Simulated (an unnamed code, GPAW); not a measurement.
# Si(111) with SiF3 on 25 % of the top atoms and H on the rest: bands and core levels

What would XPS and angle-resolved spectra of Si(111) with SiF3 on 25 % of the top atoms and H on the rest look like?

Main program and level: the unnamed code and GPAW 26.7.0; DFT, PBE, plane-wave PAW, default files, scalar-relativistic, in the first sound run; inputs show where later runs differ.

## Step 1: The starting structure

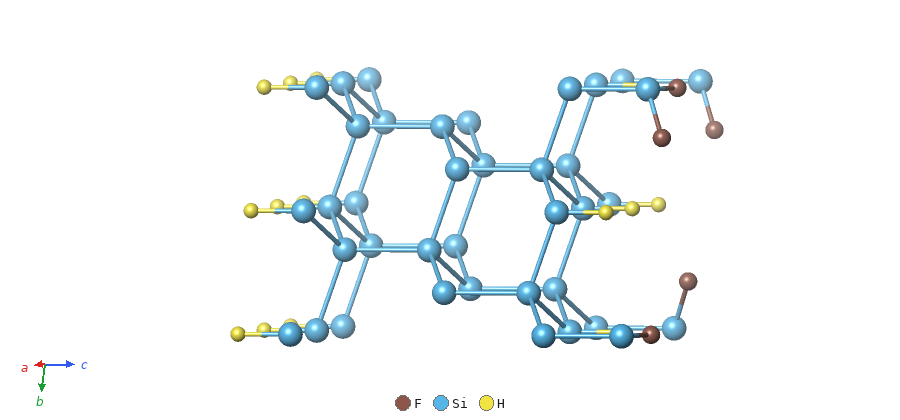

The cell as given, from the side, with the c axis across the page (fluorine brown, silicon blue, hydrogen yellow). Some periodic images of atoms are drawn too.

The cell holds 35 atoms: 3 F, 25 Si and 7 H. Cell: a = 7.679 Å, b = 7.679 Å, c = 25.218 Å, α = 90.0°, β = 90.0°, γ = 60.0°. It derives from Si. How the cell was made: terminated face; group: SiF3; share of top atoms: 0.25; rest: H; oxygen in back bonds: 0; lower face: H. Regions: ad, 7 atoms (1 Si, 3 F and 3 H); L1, 4 atoms (4 Si); L2, 4 atoms (4 Si); L3, 4 atoms (4 Si); mid, 4 atoms (4 Si); rest, 12 atoms (8 Si and 4 H). Vacuum lies along c.

## Step 2: Relaxation

The cut or typed positions aren't at rest, and spectra shift with geometry, so the relaxation comes first. 12 atoms are held to stand for the bulk. A dipole correction cancels the field between unlike faces.

Input file input.yaml:

```yaml
crystal:
  lattice:
    - [7.6791796437, 0.0, 0.0]
    - [3.8395898218, 6.6503646517, 0.0]
    - [0.0, 0.0, 25.2181769138]
  atoms:
    - { symbol: F, position: [4.4819e-05, 0.196456907, 0.722422441] }
    - { symbol: F, position: [0.803498829, 4.3708e-05, 0.722422441] }
    - { symbol: F, position: [0.196458019, 0.803499384, 0.722422441] }
    - { symbol: Si, position: [0.0, 0.0, 0.701231377] }
    - { symbol: H, position: [0.5, 0.0, 0.669508227] }
    - { symbol: H, position: [0.0, 0.5, 0.669508227] }
    - { symbol: H, position: [0.5, 0.5, 0.669508227] }
    - { symbol: Si, position: [0.0, 0.0, 0.615182333] }
    - { symbol: Si, position: [0.5, 0.0, 0.615182333] }
    - { symbol: Si, position: [0.0, 0.5, 0.615182333] }
    - { symbol: Si, position: [0.5, 0.5, 0.615182333] }
    - { symbol: Si, position: [0.833333333, 0.333333333, 0.584103441] }
    - { symbol: Si, position: [0.333333333, 0.333333333, 0.584103441] }
    - { symbol: Si, position: [0.833333333, 0.833333333, 0.584103441] }
    - { symbol: Si, position: [0.333333333, 0.833333333, 0.584103441] }
    - { symbol: Si, position: [0.833333333, 0.333333333, 0.490866766] }
    - { symbol: Si, position: [0.333333333, 0.333333333, 0.490866766] }
    - { symbol: Si, position: [0.833333333, 0.833333333, 0.490866766] }
    - { symbol: Si, position: [0.333333333, 0.833333333, 0.490866766] }
    - { symbol: Si, position: [0.166666667, 0.166666667, 0.459787874] }
    - { symbol: Si, position: [0.666666667, 0.166666667, 0.459787874] }
    - { symbol: Si, position: [0.166666667, 0.666666667, 0.459787874] }
    - { symbol: Si, position: [0.666666667, 0.666666667, 0.459787874] }
    - { symbol: Si, position: [0.166666667, 0.166666667, 0.366551199] }
    - { symbol: Si, position: [0.666666667, 0.166666667, 0.366551199] }
    - { symbol: Si, position: [0.166666667, 0.666666667, 0.366551199] }
    - { symbol: Si, position: [0.666666667, 0.666666667, 0.366551199] }
    - { symbol: Si, position: [0.0, 0.0, 0.335472307] }
    - { symbol: Si, position: [0.5, 0.0, 0.335472307] }
    - { symbol: Si, position: [0.0, 0.5, 0.335472307] }
    - { symbol: Si, position: [0.5, 0.5, 0.335472307] }
    - { symbol: H, position: [0.0, 0.0, 0.277577559] }
    - { symbol: H, position: [0.5, 0.0, 0.277577559] }
    - { symbol: H, position: [0.0, 0.5, 0.277577559] }
    - { symbol: H, position: [0.5, 0.5, 0.277577559] }
kpoints:
  mp_grid: { grid: [3, 3, 1] }
scf:
  occupations: { method: fermi_dirac, width: 0.02 }
  n_extra_bands: 25
hamiltonian:
  xc: pbe
  pseudopotentials: { kind: paw }
output:
  forces: true
  write_potential: true
  volumetric_format: []
efield:
  axis: 3
  dipole_correction: true
relax:
  f_tol: 0.03
  max_steps: 70
  constraints: [{ sites: [23, 24, 25, 26, 27, 28, 29, 30, 31, 32, 33, 34] }]
```

Command:

```console
> dft run input.yaml --threads 8 --pin off --max-ram 24576MiB --backend cpu --events-out ev --progress --plain --runs-dir out
```

Numbers of over 12 decimals in the logs are rounded to 6 here.

What it wrote:

```text
Warning: the atoms were moved onto the symmetric positions of the space group found under crystal.symmetry.tolerance 1.0e-5 (fractional; no operation is sought that the atoms, as they stand in a round, miss by more than twice it, and no atom is moved by as much as it), and the run uses the moved positions. Before a round's move an operation carried an atom to 1.41e-5 Å from where it should land, the largest such dist [...]
scf.n_extra_bands = 25 over 64 filled bands (N_el = 128.0): the run solves 89 bands
Engine: dft, aarch64-unknown-linux-gnu
Pseudopotentials: kind: paw
Pseudopotential: F, paw, valence charge 7, recommended cutoff 420 eV (normal), F.paw
Pseudopotential: Si, paw, valence charge 4, recommended cutoff 420 eV (normal), Si.paw
Pseudopotential: H, paw, valence charge 1, recommended cutoff 420 eV (normal), H.paw
Functional definition: PBE
  parameter kappa = 0.804
  parameter beta = 0.066725
  exchange = pbe_x(kappa = kappa, mu = beta*pi^2/3)
  correlation = pbe_c(beta = beta)
Crystal: 35 atoms, lattice volume = 1287.876 Å³
Basis set: ecut = 420 eV, 25063 PW (Γ), exchange–correlation on 108×108×360 points (8 copies of the dense FFT grid, shifted against one another)
Bands: 89, of which v1, the nominal top of the filled ones, is band 64 counted from 1 (63 counted from 0)
Symmetry: 3 space group operations
Space group: P3 (ITA 143), of the structure as read, at distance tolerance 1.1e-4 Å
k-points: 3 of 9 (time reversal used)
Non-local potential: F, projectors of the file, l = 0: 2, l = 1: 2, l = 2: 1
Non-local potential: Si, projectors of the file, l = 0: 2, l = 1: 2, l = 2: 2
Non-local potential: H, projectors of the file, l = 0: 2, l = 1: 1
PAW form: soft (Blöchl's): semilocal exchange-correlation on the pseudo side does not see the compensation charge
PAW one-centre angular grid: F, 110 points (default); XC on 64 Gauss nodes
PAW one-centre angular grid: Si, 110 points (default); XC on 64 Gauss nodes
PAW one-centre angular grid: H, 110 points (default); XC on 64 Gauss nodes
Initial density: superposition of atomic densities (neutral atoms: chi_scale 0, normalization atom), corrected by the library's trained network
Initial wavefunctions: pseudopotential atomic-orbital guess
Functional: x = pbe(κ = 0.804, μ = 0.219515), c = pbe(β = 0.066725)
SCF iter   1: F=—  HF=-18433.168373 eV  |F-HF|=—  |Δ(HF+E_count)|=         —  Δρ=2.12e-3  dr2=5.75e-1  ethr=1.77e-3  p=-0.163 e·Å  D=-2.28e-2 V/Å  ΔV_dip=0.58 eV  dr2_dipole=1.75e-3  V_vac-E_F(+/−)=4.33/3.75 eV  ⟨swp⟩=8.7  Hψ=1503  notcnv=0  defer=15
efield: sawtooth ramp at fractional position 0.9500 (placed from the atoms, in the widest stretch of the axis that holds none; the zero of the levels goes with the place), width 0.1000; the density the first Hamiltonian is built on has a dipole p = -0.163 e·Å; the dipole correction subtracts the counter field D = -2.28e-2 V/Å, which shifts the + side's vacuum level by +0.58 eV against the − side's; the planar-averaged density in the ramp window peaks in size at 6.0e-6 e/Å³
preconditioner: auto → Resta (q_TF=auto, 1.857 Å⁻¹)  ε∞=2.9  [insulator: Δε(μ)=1.140 eV  Ē_g=8.319 eV  σ=0.020 eV  W_gap=1.00  n_scr=134 (ndim 8)  ℏωp=11.4 eV  f_vac=0.505  D(μ)=0.00/eV (n_scr^D=0)  ε∞_Penn≈2.9  vacuum switching on, ρ_ref=5.0e-3 e/Å³]
SCF iter   2: F=—  HF=-18433.085909 eV  |F-HF|=—  |Δ(HF+E_count)|=   8.25e-2  Δρ=9.26e-4  dr2=3.39e-2  ethr=4.50e-4  p=-0.137 e·Å  D=-1.93e-2 V/Å  ΔV_dip=0.49 eV  dr2_dipole=2.20e-3  V_vac-E_F(+/−)=4.67/4.19 eV  ⟨swp⟩=4.0  Hψ=387  notcnv=0  defer=56
SCF iter   3: F=—  HF=-18433.083149 eV  |F-HF|=—  |Δ(HF+E_count)|=   2.76e-3  Δρ=3.98e-4  dr2=4.07e-3  ethr=2.65e-5  p=-0.163 e·Å  D=-2.30e-2 V/Å  ΔV_dip=0.58 eV  dr2_dipole=1.06e-4  V_vac-E_F(+/−)=4.69/4.11 eV  ⟨swp⟩=3.0  Hψ=323  notcnv=0  defer=56
SCF iter   4: F=—  HF=-18433.084691 eV  |F-HF|=—  |Δ(HF+E_count)|=   1.54e-3  Δρ=1.82e-4  dr2=2.62e-3  ethr=3.18e-6  p=-0.152 e·Å  D=-2.14e-2 V/Å  ΔV_dip=0.54 eV  dr2_dipole=1.16e-3  V_vac-E_F(+/−)=4.71/4.17 eV  ⟨swp⟩=2.0  Hψ=458  notcnv=0  defer=56
SCF iter   5: F=—  HF=-18433.084606 eV  |F-HF|=—  |Δ(HF+E_count)|=   8.53e-5  Δρ=5.97e-5  dr2=8.46e-5  ethr=2.05e-6  p=-0.169 e·Å  D=-2.38e-2 V/Å  ΔV_dip=0.60 eV  dr2_dipole=4.57e-6  V_vac-E_F(+/−)=4.76/4.16 eV  ⟨swp⟩=2.0  Hψ=276  notcnv=0  defer=56
SCF iter   6: F=-18433.084627 eV  HF=-18433.084626 eV  |F-HF|=1.18e-6  |Δ(HF+E_count)|=   2.01e-5  Δρ=2.37e-5  dr2=8.38e-6  ethr=1.76e-8  p=-0.169 e·Å  D=-2.38e-2 V/Å  ΔV_dip=0.60 eV  dr2_dipole=2.06e-8  V_vac-E_F(+/−)=4.77/4.17 eV  ⟨swp⟩=12.0  Hψ=2578  notcnv=0
SCF 1 converged in 6 iterations: F = -18433.084627 eV  dr2 = 8.38e-6
  greatest PAW one-centre occupation: 0.933 electrons in one spin orbital (limit 2), on the F atom at site 2 (counted from 0), in its partial waves of l = 0
relax step   1: F+E_penalty+E_count = -18433.08462743 eV  Δ(F+E_penalty+E_count) = +0.000e0 eV  max|allowed force component| = 2.834e0 eV/Å  Δτ_max = 0.0000 Å  (6 SCF iters, dr2 threshold 2.25e-5 eV, accepted)
Initial density: handed on by an earlier stage of this run
Initial wavefunctions: those handed on with the density
iter 1 solved again at ethr=2.71e-4 eV; its pass at ethr=3.10e-3 eV (dr2=3.47e-1 eV) is discarded
SCF iter   1: F=—  HF=-18433.820250 eV  |F-HF|=—  |Δ(HF+E_count)|=         —  Δρ=6.80e-3  dr2=3.54e-1  ethr=2.71e-4  p=-0.169 e·Å  D=-2.38e-2 V/Å  ΔV_dip=0.60 eV  dr2_dipole=2.33e-3  V_vac-E_F(+/−)=4.74/4.14 eV  ⟨swp⟩=1.7  Hψ=1076  notcnv=0  defer=46
efield: sawtooth ramp at fractional position 0.9500 (handed on by an earlier solve), width 0.1000; the density the first Hamiltonian is built on has a dipole p = -0.169 e·Å; the dipole correction subtracts the counter field D = -2.38e-2 V/Å, which shifts the + side's vacuum level by +0.60 eV against the − side's; the planar-averaged density in the ramp window peaks in size at 1.8e-6 e/Å³
preconditioner: auto → Resta (q_TF=auto, 1.857 Å⁻¹)  ε∞=2.9  [insulator: Δε(μ)=1.113 eV  Ē_g=8.249 eV  σ=0.020 eV  W_gap=1.00  n_scr=134 (ndim 8)  ℏωp=11.4 eV  f_vac=0.497  D(μ)=0.00/eV (n_scr^D=0)  ε∞_Penn≈2.9  vacuum switching on, ρ_ref=4.9e-3 e/Å³]
SCF iter   2: F=—  HF=-18433.748900 eV  |F-HF|=—  |Δ(HF+E_count)|=   7.13e-2  Δρ=3.34e-3  dr2=6.90e-2  ethr=2.71e-4  p=-0.218 e·Å  D=-3.06e-2 V/Å  ΔV_dip=0.77 eV  dr2_dipole=9.71e-4  V_vac-E_F(+/−)=4.91/4.14 eV  ⟨swp⟩=2.0  Hψ=336  notcnv=0  defer=46
[...]
SCF iter   6: F=—  HF=-18433.867518 eV  |F-HF|=—  |Δ(HF+E_count)|=   1.96e-6  Δρ=8.26e-6  dr2=6.10e-7  ethr=8.26e-9  p=-0.279 e·Å  D=-3.92e-2 V/Å  ΔV_dip=0.99 eV  dr2_dipole=4.79e-9  V_vac-E_F(+/−)=5.12/4.13 eV  ⟨swp⟩=2.0  Hψ=404  notcnv=0  defer=55
SCF iter   7: F=-18433.867519 eV  HF=-18433.867519 eV  |F-HF|=2.84e-10  |Δ(HF+E_count)|=   2.03e-7  Δρ=1.65e-6  dr2=3.77e-8  ethr=7.81e-11  p=-0.279 e·Å  D=-3.92e-2 V/Å  ΔV_dip=0.99 eV  dr2_dipole=1.95e-9  V_vac-E_F(+/−)=5.12/4.13 eV  ⟨swp⟩=10.0  Hψ=1956  notcnv=0
SCF 16 converged in 7 iterations: F = -18433.867519 eV  dr2 = 3.77e-8
relax step  16: F+E_penalty+E_count = -18433.86751852 eV  Δ(F+E_penalty+E_count) = -4.887e-4 eV  max|allowed force component| = 2.500e-2 eV/Å  Δτ_max = 0.0574 Å  (7 SCF iters, accepted)
NSCF: frozen V_eff on 3 k-points
the band table was solved once a step of the walk had ended and its energy, with any forces and stress, was formed, with the checks that follow a solve (1713 applications of the Hamiltonian). They found nothing against the state; the energy, forces and stress were not computed again (output.eigenvalues in the input reference)
WARN: The output density's exchange-correlation potential varies sharply where the density is thin. Do not read a vacuum level from v_tot or v_xc, or from such a field of the output density. On a cell that repeats whose density bears no net charge and no dipole along the vacuum's axis use v_es (v_loc + v_h of the components); under efield.dipole_correction with no amplitude use v_es + v_field, which holds any externa [...]
SCF converged after 7 iterations
Free energy (F): -18433.867519 eV
Harris-Foulkes:  -18433.867519 eV  (|F-HF|=2.84e-10)
Internal energy: -18433.867519 eV  (E = F + TS)
E sigma→0 (E₀):  -18433.867519 eV
Fermi energy:    0.071707 eV
Dipole field:    D = -0.039195 V/Å  (p = -0.278960 e·Å, saw-weighted, corrected)
Work function:   Φ+ = 5.1165 eV   Φ− = 4.1281 eV
Levels:          The Fermi level and band energies are counted from a zero that moves with the ramp; work functions are not
--- Per-component energies (eV) ---
  E_band       = -835.795308
  E_kinetic    = 1726.670418
  E_local      = -34779.435651  (includes V_loc(G=0)·N_el)
  E_nonlocal   = 878.718048
  E_hartree    = 16577.136419
  E_xc         = -1679.371467
  E_vxc        = -1552.697817  (∫ρ·V_xc dr)
  E_paw        = -13426.500100  (= ΣΔE_a)
  E_vpaw       = -266.329982  (= ΣTr[D̂ρ^β])
  E_aug_tail   = -0.002355  (compensation charges beyond the density's cutoff)
  E_efield     = 0.005467  (sawtooth field / dipole correction)
  E_vefield    = 3.018721  (∫n·V_field dr)
  E_ewald      = 12268.911702
  E_smearing   = -0.000000  (= −TS)
  E_closure    = -0.000000  (closes the sum)
  Σ components = -18433.867519   (vs F -18433.867519, Δ=0.00e0)
--- Forces (eV/Å), atoms counted from 1 ---
  atom   1  F     -0.02026985    -0.01489362    -0.00584921
  atom   2  F      0.02303318    -0.01010739    -0.00584921
  atom   3  F     -0.00276333     0.02500102    -0.00584921
  atom   4  Si     0.00000000    -0.00000000     0.01531756
  atom   5  H     -0.00043940    -0.00009184    -0.00133561
  atom   6  H      0.00014017     0.00042645    -0.00133561
  atom   7  H      0.00029923    -0.00033462    -0.00133561
  atom   8  Si    -0.00000000     0.00000000     0.00259273
  atom   9  Si     0.00083200     0.00060399     0.00034188
  atom  10  Si     0.00010707    -0.00102253     0.00034188
  atom  11  Si    -0.00093907     0.00041854     0.00034188
  atom  12  Si    -0.00014467    -0.00084470     0.00144211
  atom  13  Si     0.00000000    -0.00000000    -0.00205269
  atom  14  Si     0.00080387     0.00029706     0.00144211
  atom  15  Si    -0.00065920     0.00054764     0.00144211
  atom  16  Si     0.00022550     0.00132185     0.00020342
  atom  17  Si     0.00000000     0.00000000    -0.00005990
  atom  18  Si    -0.00125750    -0.00046563     0.00020342
  atom  19  Si     0.00103200    -0.00085621     0.00020342
  atom  20  Si    -0.00006855    -0.00029854     0.00048326
  atom  21  Si     0.00029282     0.00008991     0.00048326
  atom  22  Si    -0.00022427     0.00020863     0.00048326
  atom  23  Si    -0.00000000    -0.00000000    -0.00079627
  atom  24  Si     0.00367570     0.00169813    -0.07374485
  atom  25  Si    -0.00330847     0.00233418    -0.07374485
  atom  26  Si    -0.00036723    -0.00403231    -0.07374485
  atom  27  Si     0.00000000     0.00000000    -0.07172582
  atom  28  Si    -0.00000000    -0.00000000     0.85396747
  atom  29  Si    -0.00013154     0.00293866     0.84921087
  atom  30  Si     0.00261073    -0.00135541     0.84921087
  atom  31  Si    -0.00247919    -0.00158325     0.84921087
  atom  32  H      0.00000000     0.00000000    -0.77685955
  atom  33  H      0.00010552    -0.00106667    -0.77751908
  atom  34  H     -0.00097652     0.00044195    -0.77751908
  atom  35  H      0.00087100     0.00062472    -0.77751908
  max |Σ_I F_I| component: 8.19e-5 eV/Å
--- Band table (eV) ---
  k-point 0: bands = [... 60 lower, -0.9380, -0.9380, -0.4920, -0.4920, 0.6413, 0.6448, 0.6448, 1.1544, ... 21 higher]
  k-point 1: bands = [... 60 lower, -1.6631, -1.5327, -1.4364, -0.8919, 0.7842, 1.4038, 1.4621, 1.5022, ... 21 higher]
  k-point 2: bands = [... 60 lower, -2.4043, -1.6572, -1.6451, -1.5804, 1.9564, 1.9581, 1.9667, 2.1491, ... 21 higher]
--- Relaxed structure (16 steps of the walk, 12 accepted, 0 SCFs on fresh bases) ---
  F+E_penalty+E_count = -18433.86751852 eV   max|allowed force component| = 2.500e-2 eV/Å
  atoms:
    - { symbol: F, position: [0.105205, 0.117785, 0.732125] }
    - { symbol: F, position: [0.777010, 0.105205, 0.732125] }
    - { symbol: F, position: [0.117785, 0.777010, 0.732125] }
    - { symbol: Si, position: [-1.4509242191950345e-17, 8.0376384852402e-18, 0.708489] }
    - { symbol: H, position: [0.500621, -0.00180543, 0.676106] }
    - { symbol: H, position: [-0.00180543, 0.501185, 0.676106] }
    - { symbol: H, position: [0.501185, 0.500621, 0.676106] }
    - { symbol: Si, position: [-1.6178677098946043e-17, 1.137650829925325e-17, 0.615572] }
    - { symbol: Si, position: [0.499733, 0.000295374, 0.616602] }
    - { symbol: Si, position: [0.000295374, 0.499972, 0.616602] }
    - { symbol: Si, position: [0.499972, 0.499733, 0.616602] }
    - { symbol: Si, position: [0.832603, 0.334974, 0.585463] }
    - { symbol: Si, position: [0.333333, 0.333333, 0.585854] }
    - { symbol: Si, position: [0.832424, 0.832603, 0.585463] }
    - { symbol: Si, position: [0.334974, 0.832424, 0.585463] }
    - { symbol: Si, position: [0.833461, 0.333121, 0.491794] }
    - { symbol: Si, position: [0.333333, 0.333333, 0.492130] }
    - { symbol: Si, position: [0.833417, 0.833461, 0.491794] }
    - { symbol: Si, position: [0.333121, 0.833417, 0.491794] }
    - { symbol: Si, position: [0.166829, 0.166806, 0.460172] }
    - { symbol: Si, position: [0.666365, 0.166829, 0.460172] }
    - { symbol: Si, position: [0.166806, 0.666365, 0.460172] }
    - { symbol: Si, position: [0.666667, 0.666667, 0.460203] }
    - { symbol: Si, position: [0.166667, 0.166667, 0.366551] }
    - { symbol: Si, position: [0.666667, 0.166667, 0.366551] }
    - { symbol: Si, position: [0.166667, 0.666667, 0.366551] }
    - { symbol: Si, position: [0.666667, 0.666667, 0.366551] }
    - { symbol: Si, position: [-1.627341535833133e-17, 1.1565984818025013e-17, 0.335472307] }
    - { symbol: Si, position: [0.500000, 1.1565984818025016e-17, 0.335472307] }
    - { symbol: Si, position: [-2.7755575615628914e-17, 0.500000, 0.335472307] }
    - { symbol: Si, position: [0.500000, 0.500000, 0.335472307] }
    - { symbol: H, position: [-1.627341535833133e-17, 1.1565984818025013e-17, 0.277578] }
    - { symbol: H, position: [0.500000, 1.1565984818025016e-17, 0.277578] }
    - { symbol: H, position: [-2.7755575615628914e-17, 0.500000, 0.277578] }
    - { symbol: H, position: [0.500000, 0.500000, 0.277578] }
```

The job ended after 61 s (8 threads of Arm Neoverse V2, shared host; peak memory 1.9 GiB; 7.6 min of CPU time).

Relaxation path:

```tsv
step	energy less that of the first step (eV)	largest force component (eV/Å)
1	0.0000	2.8339
2	-0.6557	1.0653
3	-0.7623	0.2613
4	-0.7667	0.1545
5	-0.7486	0.9583
6	-0.7686	0.0188
7	-0.7721	0.0711
8	-0.7734	0.2751
9	-0.7790	0.0958
10	-0.7775	0.1559
11	-0.7804	0.0088
12	-0.7819	0.0572
13	-0.7817	0.1612
14	-0.7795	0.1804
15	-0.7824	0.0068
16	-0.7829	0.0250
```

Relaxation steps 5, 10, 13, 14 were tried and not accepted.

Forces are held to the 3 operations that the run works with; a distortion that breaks them can't arise in this run.

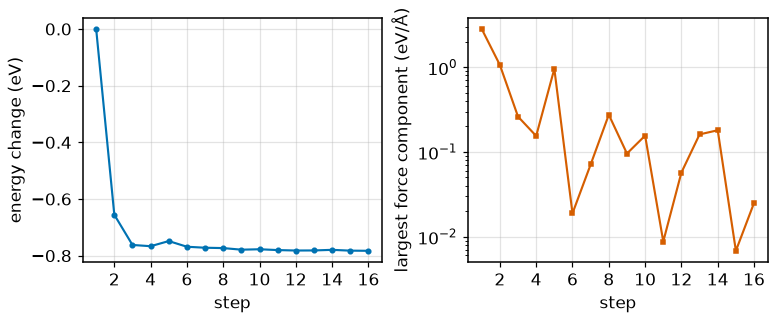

Energy and largest force along the relaxation.

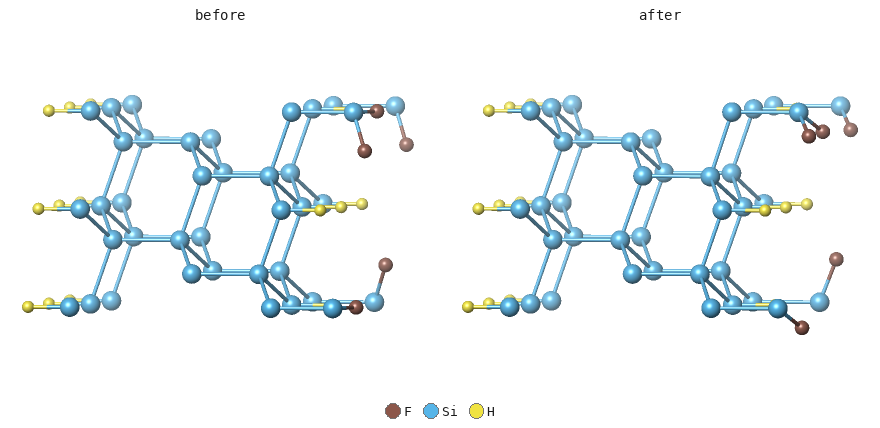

Before and after, at one scale.

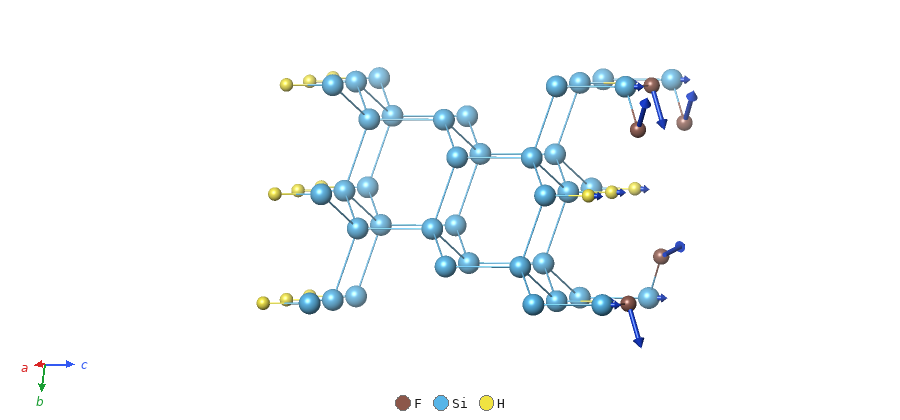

Displacements in the relaxation, exaggerated; the longest in the cell stands for 0.77 Å. Some periodic images of atoms are drawn too.

The atoms that moved most (Å):

```tsv
atom	dx	dy	dz	length
F3	-0.706	-0.176	0.245	0.768
F2	0.200	0.699	0.245	0.768
F1	0.505	-0.523	0.245	0.768
Si4	0.000	0.000	0.183	0.183
H5	-0.002	-0.012	0.166	0.167
H6	-0.009	0.008	0.166	0.167
H7	0.011	0.004	0.166	0.167
Si13	0.000	0.000	0.044	0.044
```

This step gave:

| Property | Result |
| --- | --- |
| free energy | -18433.8675 eV |
| Fermi energy | 0.07171 eV |
| symmetry operations | 3 |
| gap on the k-mesh | 1.133 eV |
| ionisation potential, upper face | 5.680 eV |
| upper vacuum level less the lowest empty level (Kohn–Sham affinity) | 4.547 eV |
| ionisation potential, lower face | 4.692 eV |

The relaxation ends 22 meV an atom lower, with a largest force component of 0.025 eV/Å on the free atoms.

(Continued in part 2 of 4.)

[Logs are printed without paths, hosts, clocks, repeated set-up lines and the standing remarks that a program may print on its own settings, such as how far it seeks lower states.]

[Hosts, paths, dates, database ids (printed as entryN), source tags and the programs' standing remarks are cut or masked in the printed files.]

[Maps of the electrostatic potential energy from the unnamed code leave out the sawtooth potential of an applied field or a dipole correction, so their vacuum need not be flat; work functions include it.]
